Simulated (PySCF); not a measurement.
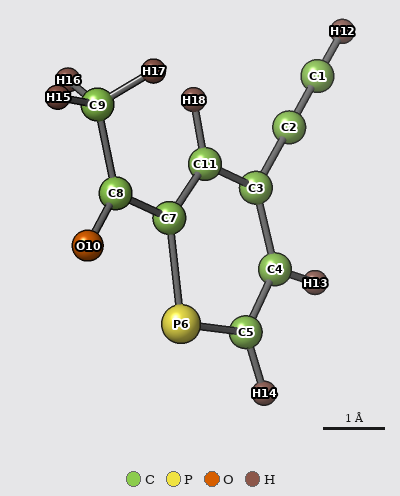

Figure 1. The structure as given in the input (ball-and-stick view, seen at a tilt; atoms are numbered from 1 in the order of the input). Bond lengths as drawn: C–C 1.20 to 1.51 Å, C–H 1.05 to 1.09 Å, C–O 1.21 Å and C–P 1.74 to 1.76 Å.

## Run report: C₉H₇OP, NMR shielding calculation

- system: C₉H₇OP
- method: GIAO PBE0/pcSseg-1 NMR shielding, non-relativistic, gas phase (PySCF 2.14.0)

The geometry comes from this level: GFN2-xTB. It belongs to a series of runs on one base structure; here: H replaced by COCH3. Figures and captions count atoms from 1; the log counts them from 0 in places.

**The input**
```
{"job": {"kind": "nmr", "xc": "PBE0", "basis": "pcSseg-1"}, "charge": 0, "multiplicity": 1}
C     -2.932766     2.117562     1.133243
C     -2.247298     1.200876     0.770236
C     -1.437506     0.121184     0.343246
C     -2.042409    -1.106087     0.050097
C     -1.342981    -2.210875    -0.370677
P      0.377014    -2.313012    -0.619725
C      0.817520    -0.669406    -0.182235
C      2.274077    -0.470382    -0.312961
C      2.859394     0.875911     0.020262
O      2.958077    -1.401143    -0.686750
C     -0.063203     0.316732     0.227544
H     -3.535134     2.916918     1.447159
H     -3.117073    -1.172662     0.166129
H     -1.902827    -3.115621    -0.572790
H      3.934763     0.849247    -0.135685
H      2.651791     1.125940     1.058986
H      2.421252     1.642319    -0.616187
H      0.318549     1.298816     0.474171
```

The first line tells a small driver script what to run in PySCF; the rest is the geometry in Å.

Run on 1 CPU thread, shared host.

Command:
```bash
OMP_NUM_THREADS=1 python <driver script> task.json out
```

**Output**
```
coarse grid: 16824 points
cycle   1  E = -762.7497758133  dE =  2.023e+00  |g| = 8.353e-01  |ddm| = 4.637e+00
cycle   2  E = -762.3324708695  dE =  4.173e-01  |g| = 1.666e+00  |ddm| = 3.472e+00
cycle   3  E = -762.8862459543  dE = -5.538e-01  |g| = 2.194e-01  |ddm| = 2.758e+00
cycle   4  E = -762.8959746979  dE = -9.729e-03  |g| = 8.452e-02  |ddm| = 3.319e-01
cycle   5  E = -762.8974204199  dE = -1.446e-03  |g| = 4.537e-02  |ddm| = 1.747e-01
cycle   6  E = -762.8979675605  dE = -5.471e-04  |g| = 1.240e-02  |ddm| = 5.611e-02
cycle   7  E = -762.8980026448  dE = -3.508e-05  |g| = 4.300e-03  |ddm| = 1.392e-02
cycle   8  E = -762.8980065640  dE = -3.919e-06  |g| = 1.314e-03  |ddm| = 4.425e-03
final grid: 161616 points
cycle   9  E = -762.9767766459  dE = -3.470e-05  |g| = 1.360e-02  |ddm| = 8.007e-02
cycle  10  E = -762.9766591588  dE =  1.175e-04  |g| = 2.712e-02  |ddm| = 4.214e-02
cycle  11  E = -762.9768151089  dE = -1.560e-04  |g| = 2.863e-03  |ddm| = 3.256e-02
cycle  12  E = -762.9768168420  dE = -1.733e-06  |g| = 7.446e-04  |ddm| = 3.212e-03
cycle  13  E = -762.9768169654  dE = -1.234e-07  |g| = 3.099e-04  |ddm| = 1.019e-03
cycle  14  E = -762.9768169885  dE = -2.311e-08  |g| = 8.780e-05  |ddm| = 3.664e-04
cycle  15  E = -762.9768169903  dE = -1.740e-09  |g| = 3.275e-05  |ddm| = 1.388e-04
cycle  16  E = -762.9768169905  dE = -2.469e-10  |g| = 1.237e-05  |ddm| = 4.521e-05
```

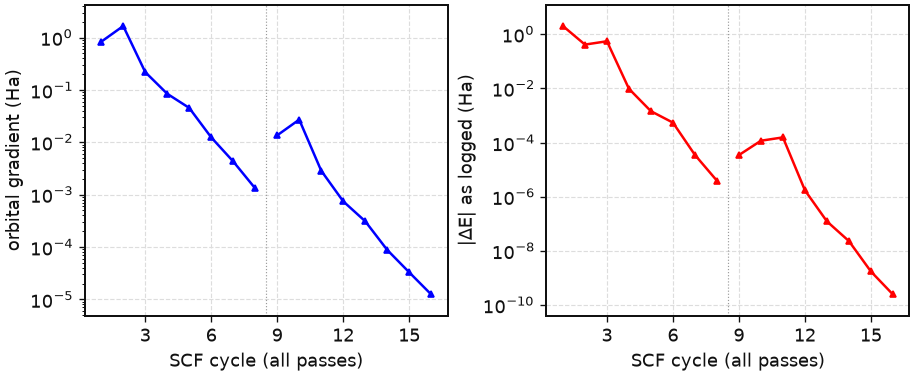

Figure 2. Convergence of the self-consistent field: orbital gradient and size of the energy change against the SCF cycle. The dotted line marks the change from a coarse to the final integration grid. The first 8 cycles use a coarse grid, the final grid takes over at cycle 9, and the field converges after 16 cycles in all.

```
converged SCF energy = -762.9768169905

GIAO shielding tensors (ppm)
atom      isotropic    diamagn.    paramagn.     s11        s22        s33       span
  0 C       96.163     259.548    -163.385     37.753     47.695    203.040    165.287
  1 C       96.709     246.433    -149.724    -10.862      3.755    297.233    308.095
  2 C       60.392     258.353    -197.960    -31.649     42.245    170.581    202.230
  3 C       41.904     248.012    -206.109    -69.709     27.547    167.872    237.581
  4 C       17.297     265.032    -247.734   -154.640     26.784    179.748    334.389
  5 P       43.889     967.406    -923.518   -345.458    -65.036    542.159    887.617
  6 C       11.904     266.298    -254.394   -133.164     17.238    151.639    284.803
  7 C      -14.715     245.922    -260.636   -103.838    -38.997     98.691    202.528
  8 C      160.361     252.608     -92.248    144.025    149.193    187.864     43.839
  9 O     -316.810     396.085    -712.896   -887.025   -390.959    327.553   1214.578
 10 C       42.644     254.752    -212.107    -54.162     18.729    163.367    217.529
 11 H       28.648      34.006      -5.357     24.315     25.261     36.370     12.055
 12 H       23.385      29.957      -6.571     19.185     22.583     28.389      9.204
 13 H       22.308      29.244      -6.936     19.244     20.548     27.131      7.887
 14 H       29.241      26.412       2.829     25.330     27.833     34.560      9.229
 15 H       28.939      29.877      -0.938     25.004     29.420     32.394      7.391
 16 H       28.926      30.235      -1.309     24.930     29.486     32.363      7.433
 17 H       23.158      34.176     -11.018     18.797     21.158     29.520     10.723
```

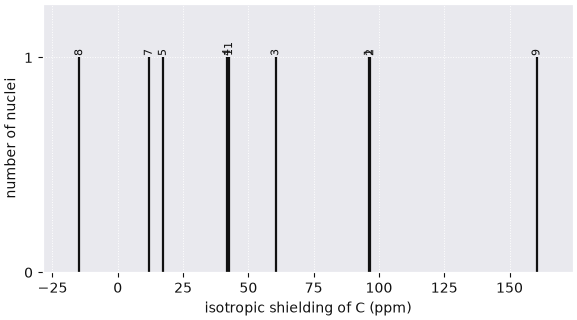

Figure 3. Isotropic shieldings of the carbon nuclei in this fixed geometry, labelled by atom number; shielding grows to the right, so chemical shift grows to the left. The least shielded is C8 (−14.7 ppm), the most shielded C9 (160.4 ppm).

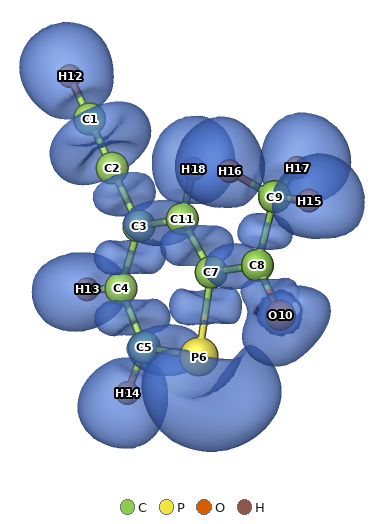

Figure 4. Isosurface of the electron localisation function at 0.75 (blue), seen at an oblique angle. Only the valence region is drawn (cores and ρ < 0.01 e/Å³ removed). Along the contacts the grid gives the following. C–C (1.20 Å): the ELF peaks at about 0.85 between the atoms; a double or triple bond. C–O (1.21 Å): the ELF peaks at about 0.85 between the atoms; a multiple bond by its length, whose ELF region spreads away from the axis.

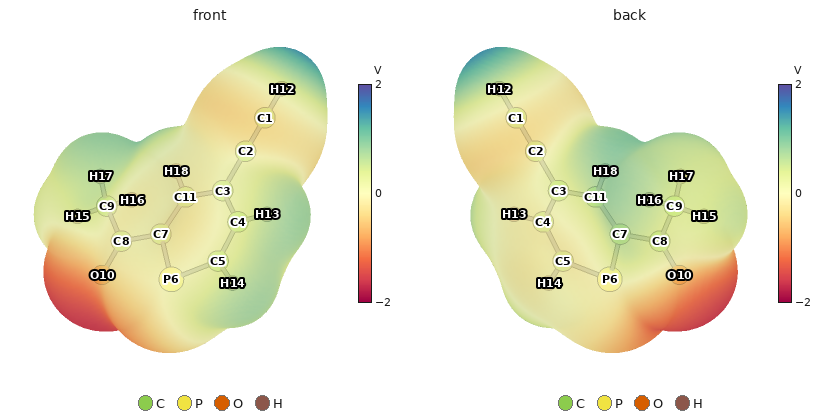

Figure 5. The molecular electrostatic potential painted on the density surface at 0.001 e/bohr³, seen at a tilt and from behind; the colour scale runs from red (negative) to blue (positive). A positive charge is drawn to the negative regions and a negative charge to the positive ones.

**Key numbers**

```csv
quantity,value
outcome,converged
total energy,−762.976817 hartree
HOMO,−7.05 eV
LUMO,−2.56 eV
dipole moment,3.72 D
"isotropic shielding, C",−14.7 to 160.4 ppm
"isotropic shielding, P",43.9 ppm
"isotropic shielding, O",−316.8 ppm
"isotropic shielding, H",22.3 to 29.2 ppm
wall time,63 s
peak memory,1.1 GiB
```

Hardware: one thread of Intel Xeon Platinum 8488C. The machine was shared with other jobs.
